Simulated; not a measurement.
A free Cn atom; electrons: [Rn] 5f14 6d10 7s2. It is put inside a hard spherical wall of varying radius. All numbers are computed, not measured: scalar-relativistic Kohn-Sham, PBE, spin-unpolarised, spherical densities, finite nucleus (the in-house radial solver). Wanted, and plotted below: the pressure on the wall (left axis) and the energy above the free species (right axis).

The pressure grows from 0.00081 GPa at 10 bohr through 1200 GPa at 3 bohr to 290000 GPa at 1.5 bohr, and the energy above the free species from 0.000577 eV through 62.2 eV to 2366 eV. The pressure is −dE/dV with V = 4πR³/3.

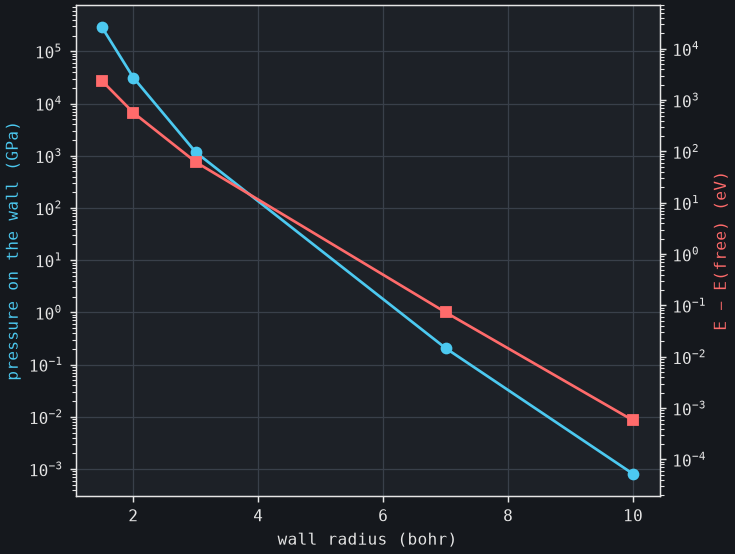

Cost: 8 timed runs behind this needed 0.16 to 0.22 s of wall time each (median 0.19 s), on one thread (processor not recorded).
